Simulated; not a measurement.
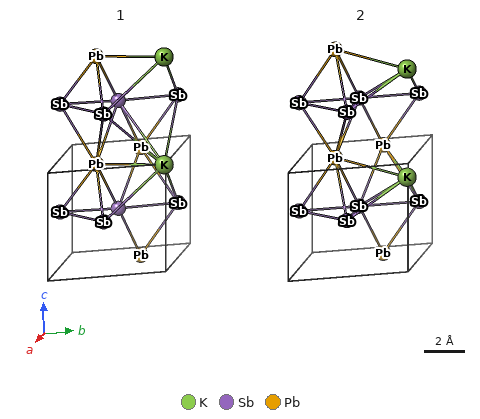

Two geometries of a crystal of KSb3Pb2 (built on the ScCo3B2-191 type type), drawn at one scale. One is the start of a relaxation, the other its converged end. Style: ball-and-stick. Shown: the cell of the calculation, repeated 1 × 1 × 2 with one cell outlined, slightly off an axis.

These are results of DFT, PBEsol, plane waves, PAW, not measurements. (plane-wave cutoff 420 eV; k-point mesh 6 × 6 × 6; occupations fermi dirac; smearing width 0.05 eV; no spin polarisation; cell and atoms relaxed; force threshold 0.01 eV/Å; at most 120 steps)

### Which geometry has the lower energy?

Structure 2 is the relaxed one. Case: shaken. After 10 accepted moves (12 points after the start) the energy has fallen by 0.211 eV per cell of the calculation. The largest force component goes from 0.59 to 0.0025 eV/Å. The pressure goes from 1.35 to 0.00 GPa. The line search rejected the trial step at point 9 of the run. At 1 point the geometry stayed and the basis and grid were re-selected for the new cell (energy shift of 0.7 meV per cell of the calculation at most each time). The largest move relative to the cell is that of the K atom, 0.65 Å along −c. Largest moves by element: K 0.65 Å, Pb 0.34 Å, Sb 0.17 Å. Cell: a 6.368 → 6.376 Å (+0.1 %), b 6.293 → 6.376 Å (+1.3 %), c 5.574 → 5.594 Å (+0.4 %), α 90.2° → 90.0°, β 89.7° → 90.0°, γ 120.8° → 120.0°. Volume +2.6 %. Among the contacts that change: K–Sb 4.193 → 4.809 Å, K–Sb 4.243 → 4.811 Å, K–Sb 4.294 → 4.810 Å, K–Sb 4.199 → 3.760 Å. The space group (tolerance 0.01 Å) goes from P1 (No. 1) to P6mm (No. 183).

The PBEsol relaxation behind this (6 atoms in its input) took 7.9 min of wall time on 2 threads of Arm Neoverse V2, with a peak memory of 1 GiB. Command: `dft run input.yaml --threads 2 --pin off --max-ram 2211MiB --backend cpu --events-out ev --progress --plain --runs-dir out`. The host was shared, and the program was a development build.
